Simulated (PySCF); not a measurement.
## PH₄Cl: geometry relaxation

PH₄Cl, SMILES Cl.P, computed with PBE0-D3(BJ)/def2-TZVPD geometry optimisation, gas phase (PySCF 2.14.0).

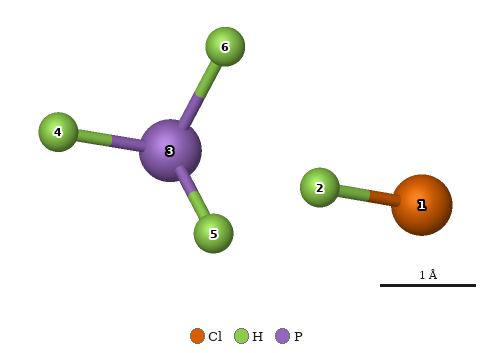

Fig. 1: The input geometry (ball-and-stick view, seen at a tilt; atoms are numbered from 1 in the order of the input).

Input
```
{"job": {"xc": "PBE0", "basis": "def2-TZVPD", "d3": "d3bj", "grid": 2, "kind": "geom", "shake": 0.01}, "charge": 0, "multiplicity": 1, "parts": [{"atoms": "0-1", "charge": 0, "multiplicity": 1}, {"atoms": "2-5", "charge": 0, "multiplicity": 1}]}
Cl     0.612503    -0.153056     0.530558
H     -0.476342    -0.112436    -0.210306
P     -2.390443     0.531266    -1.520242
H     -3.475923     0.400083    -2.290564
H     -2.959244     1.489939    -0.715677
H     -1.831517     1.489798    -2.363578
```

The first line tells a small driver script what to run in PySCF; the rest is the geometry in Å.

Run on 1 CPU thread, shared host.

Launched with:
```bash
OMP_NUM_THREADS=1 python <driver script> task.json out
```

What the program printed
```
step   0  E = -803.68461565  max force = 0.034708
step   1  E = -803.68922022  max force = 0.006063
step   2  E = -803.68943229  max force = 0.000866
step   3  E = -803.68955397  max force = 0.001605
step   4  E = -803.68982727  max force = 0.003363
step   5  E = -803.68997944  max force = 0.002606
step   6  E = -803.69031176  max force = 0.000861
step   7  E = -803.69041745  max force = 0.001320
step   8  E = -803.69043872  max force = 0.000562
step   9  E = -803.69044579  max force = 0.000114
optimisation converged
```

Trajectory as extended XYZ (Å, eV, eV/Å), 10 frames, from step=0 to step=9
```
6
Properties=species:S:1:pos:R:3:forces:R:3 step=0 energy=-21869.37232
Cl    0.6125   -0.1531    0.5306   -0.4890   0.0320  -0.3311
H    -0.4763   -0.1124   -0.2103    0.4709  -0.0933   0.3172
P    -2.3904    0.5313   -1.5202    1.7848  -0.4716   0.7880
H    -3.4759    0.4001   -2.2906   -1.6889  -0.4112  -1.1244
H    -2.9592    1.4899   -0.7157   -0.4363   0.6322   0.6807
H    -1.8315    1.4898   -2.3636    0.3585   0.3119  -0.3304
6
Properties=species:S:1:pos:R:3:forces:R:3 step=1 energy=-21869.49761
Cl    0.5982   -0.1784    0.5225    0.3118  -0.0108   0.2135
H    -0.4543   -0.2873   -0.2008   -0.3117   0.0113  -0.2122
P    -2.3635    0.6513   -1.5082    0.0894   0.2264   0.0231
H    -3.5060    0.4180   -2.3052   -0.0779  -0.0467  -0.0422
H    -2.9945    1.6242   -0.6856    0.0303  -0.0826  -0.0544
H    -1.8089    1.6169   -2.3942   -0.0418  -0.0976   0.0721
6
Properties=species:S:1:pos:R:3:forces:R:3 step=2 energy=-21869.50338
Cl    0.6052   -0.1964    0.5270   -0.0120  -0.0397  -0.0087
H    -0.4613   -0.2690   -0.2047    0.0004   0.0414   0.0017
P    -2.3586    0.6602   -1.5070    0.0182   0.0445   0.0139
H    -3.5034    0.4066   -2.3016    0.0024  -0.0324   0.0018
H    -2.9986    1.6246   -0.6893   -0.0008  -0.0084  -0.0086
H    -1.8124    1.6185   -2.3964   -0.0082  -0.0054  -0.0002
6
Properties=species:S:1:pos:R:3:forces:R:3 step=3 energy=-21869.50669
Cl    0.6049   -0.2255    0.5263   -0.0825  -0.0337  -0.0566
H    -0.4673   -0.2389   -0.2077    0.0702   0.0300   0.0485
P    -2.3485    0.6705   -1.5013   -0.0187  -0.0475   0.0006
H    -3.4910    0.3855   -2.2925    0.0473  -0.0211   0.0289
H    -3.0038    1.6284   -0.6923   -0.0193   0.0326   0.0107
H    -1.8170    1.6236   -2.4009    0.0031   0.0397  -0.0321
6
Properties=species:S:1:pos:R:3:forces:R:3 step=4 energy=-21869.51413
Cl    0.5897   -0.3348    0.5148   -0.1637   0.0250  -0.1095
H    -0.4783   -0.1329   -0.2119    0.1634  -0.0558   0.1080
P    -2.3098    0.7116   -1.4779   -0.0558  -0.1730  -0.0152
H    -3.4312    0.3031   -2.2504    0.1102   0.0114   0.0676
H    -3.0270    1.6505   -0.7063   -0.0576   0.0930   0.0274
H    -1.8398    1.6492   -2.4210    0.0033   0.0994  -0.0783
6
Properties=species:S:1:pos:R:3:forces:R:3 step=5 energy=-21869.51827
Cl    0.5765   -0.3903    0.5061   -0.1207   0.0386  -0.0798
H    -0.4761   -0.0928   -0.2103    0.1326  -0.0792   0.0863
P    -2.2885    0.7442   -1.4638   -0.0350  -0.1340  -0.0087
H    -3.3872    0.2563   -2.2201    0.0875   0.0170   0.0542
H    -3.0486    1.6726   -0.7197   -0.0550   0.0776   0.0129
H    -1.8615    1.6722   -2.4378   -0.0094   0.0800  -0.0648
6
Properties=species:S:1:pos:R:3:forces:R:3 step=6 energy=-21869.52731
Cl    0.5459   -0.5101    0.4878    0.0132   0.0068   0.0103
H    -0.4563   -0.0390   -0.1992    0.0142  -0.0443   0.0075
P    -2.2456    0.8461   -1.4342    0.0356   0.0368   0.0164
H    -3.2635    0.1587   -2.1357   -0.0172  -0.0043  -0.0094
H    -3.1207    1.7363   -0.7667   -0.0173   0.0044  -0.0248
H    -1.9345    1.7363   -2.4905   -0.0284   0.0006   0.0000
6
Properties=species:S:1:pos:R:3:forces:R:3 step=7 energy=-21869.53019
Cl    0.5353   -0.5705    0.4824    0.0405  -0.0155   0.0282
H    -0.4385   -0.0302   -0.1891   -0.0207  -0.0017  -0.0145
P    -2.2288    0.9159   -1.4227    0.0380   0.0679   0.0165
H    -3.1909    0.1208   -2.0854   -0.0438  -0.0193  -0.0265
H    -3.1719    1.7719   -0.8023    0.0032  -0.0146  -0.0216
H    -1.9872    1.7718   -2.5259   -0.0172  -0.0167   0.0180
6
Properties=species:S:1:pos:R:3:forces:R:3 step=8 energy=-21869.53077
Cl    0.5387   -0.5831    0.4853    0.0251  -0.0125   0.0173
H    -0.4319   -0.0364   -0.1851   -0.0125   0.0065  -0.0084
P    -2.2276    0.9366   -1.4222    0.0092   0.0289   0.0029
H    -3.1778    0.1174   -2.0759   -0.0207  -0.0091  -0.0129
H    -3.1883    1.7821   -0.8155    0.0033  -0.0065  -0.0068
H    -2.0051    1.7821   -2.5365   -0.0044  -0.0072   0.0079
6
Properties=species:S:1:pos:R:3:forces:R:3 step=9 energy=-21869.53096
Cl    0.5460   -0.5787    0.4903    0.0058  -0.0045   0.0040
H    -0.4296   -0.0447   -0.1835    0.0009   0.0034   0.0009
P    -2.2325    0.9358   -1.4256   -0.0054  -0.0002  -0.0036
H    -3.1880    0.1234   -2.0827   -0.0018   0.0013  -0.0013
H    -3.1901    1.7834   -0.8178    0.0001   0.0001   0.0001
H    -2.0074    1.7832   -2.5374    0.0002  -0.0001  -0.0001
```

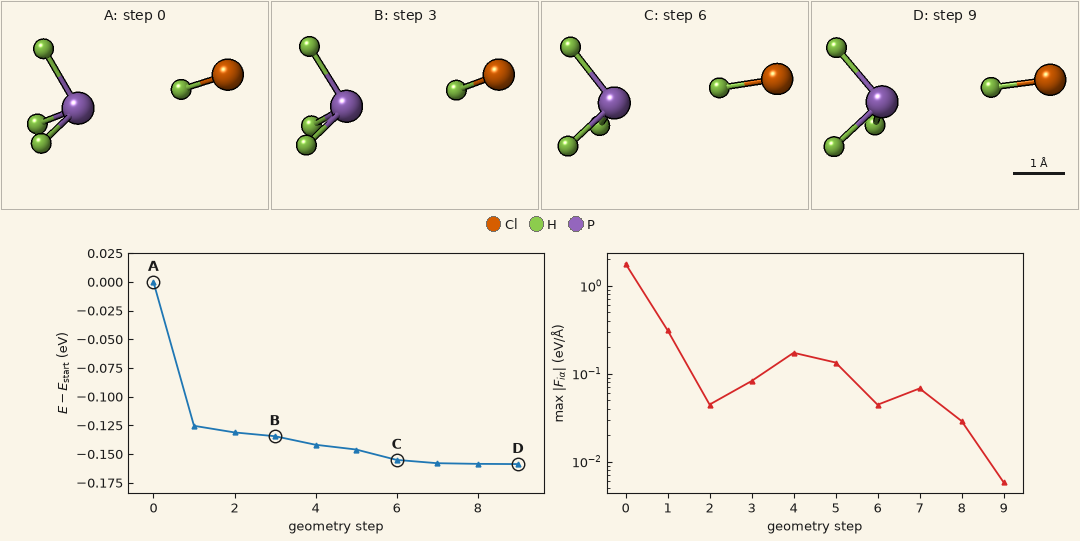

Fig. 2: Frames of the relaxation (ball-and-stick view, seen at a tilt) above the curves, on which the letters mark them (steps are counted from 0).

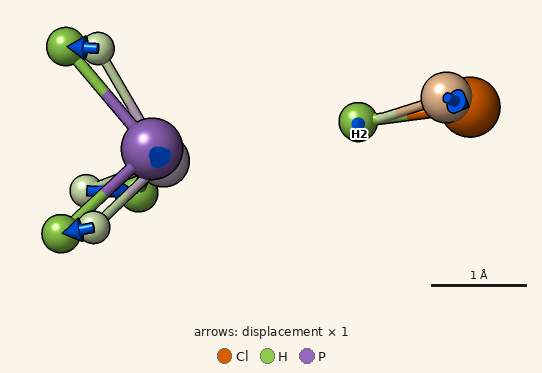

Fig. 3: Start (faint) and end (solid) with the displacements as blue arrows, at true length (ball-and-stick view, seen at a tilt). The two geometries are laid on each other by the best rigid fit. The energy falls by 0.159 eV in 9 geometry steps. Largest force component: 1.8 eV/Å at the start, 0.0058 eV/Å at the end. The atom that moves furthest after the best rigid fit is H4 (0.55 Å). Largest moves by element: H 0.55 Å, Cl 0.37 Å, P 0.36 Å. Among the contacts that change: P3–H4 1.337 → 1.416 Å, P3–H5 1.375 → 1.416 Å, P3–H6 1.394 → 1.416 Å, Cl1–H2 1.318 → 1.300 Å. Among the angles that change: H5–P3–H6 92.3° → 95.0°, H4–P3–H6 92.5° → 94.9°. (Atoms are counted from 1 in the order of the input.)

Summary

```tsv
quantity	value
outcome	converged
total energy	−803.690446 hartree
dipole moment	3.01 D
point group	C3v
wall time	54 s
peak memory	0.47 GiB
```

Hardware used: one thread of Arm Neoverse N1. The machine was shared with other jobs.
